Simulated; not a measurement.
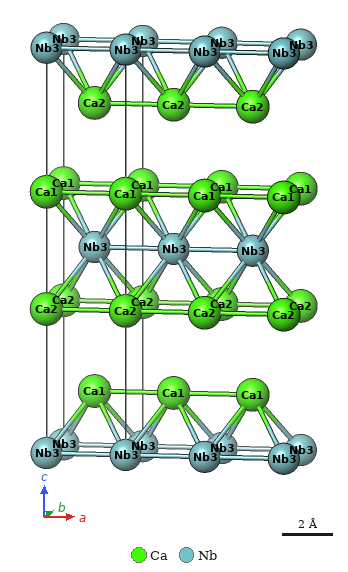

Starting structure of a crystal of Ca2Nb (built on the MoSi2 (C11b)_139 type). The picture is a ball-and-stick view of the conventional cell (2 times the calculation's cell), repeated 3 × 1 × 1 with one cell outlined, seen slightly off an axis. Lengths and directions refer to the drawn axes.

Case: MoSi2 (C11b) type (I4/mmm, No. 139).

All numbers below come from DFT PBE, scalar-relativistic, plane waves, PAW.

Input file:
```yaml
crystal:
  lattice:
    - [-1.6238133837, 1.6238133837, 8.1882183935]
    - [1.6238133837, -1.6238133837, 8.1882183935]
    - [1.6238133837, 1.6238133837, -8.1882183935]
  atoms:
    - { symbol: Ca, position: [0.6445588697, 0.6445588697, 0.0] }
    - { symbol: Ca, position: [0.3554411303, 0.3554411303, 0.0] }
    - { symbol: Nb, position: [0.0, 0.0, 0.0] }
basis:
  ecutwfc: 420
kpoints:
  mp_grid: { grid: [20, 20, 20] }
hamiltonian:
  xc: pbe
scf:
  occupations: { method: gaussian, width: 0.1 }
output:
  forces: true
  stress: true
  eigenvalues: true
relax:
  adjacent_minimum: "off"
  f_tol: 0.01
  max_steps: 80
  cell: { stress_tol: 0.05 }
```

Run as
```bash
dft run input.yaml --threads 1 --pin off --max-ram 2560MiB --backend cpu --events-out ev --progress --plain --runs-dir out
```

What does the optimiser find from here?

Answer. The largest moves relative to the cell, 0.007 Å, are those of Ca1 and Ca2. Ca2 goes along −c. Nb stays in place. Cell: a = b 3.248 → 3.255 Å (+0.2 %), c 16.376 → 16.294 Å (−0.5 %). Volume −0.1 %. Near-neighbour distances that change, for instance: Ca1–Ca1 3.248 → 3.255 Å, Nb3–Nb3 3.248 → 3.255 Å. The space group stays I4/mmm (No. 139). Over 3 accepted moves (4 points after the start) the energy falls by 0.1 meV per atom. Largest force component: 0.017 eV/Å at the start, 0.0017 eV/Å at the end. Pressure: 0.02 GPa at the start and 0.00 GPa at the end. At 1 point the geometry stayed and the basis and grid were re-selected for the new cell (energy shift of less than 0.05 meV per atom at most each time).

Final geometry:

```
Ca Nb
1.0
    -1.62727    1.62727    8.14694
     1.62727   -1.62727    8.14694
     1.62727    1.62727   -8.14694
Ca Nb
2 1
Direct
  0.64497 0.64497 0.00000
  0.35503 0.35503 0.00000
  0.00000 0.00000 0.00000
```

Time and hardware: the PBE cell relaxation behind this (3 atoms in its input) needed 3.8 min of wall time on one thread of Intel Xeon 6975P-C (Granite Rapids), with a peak memory of 1.1 GiB. The host was shared, so the time is rough. The program was a development build.
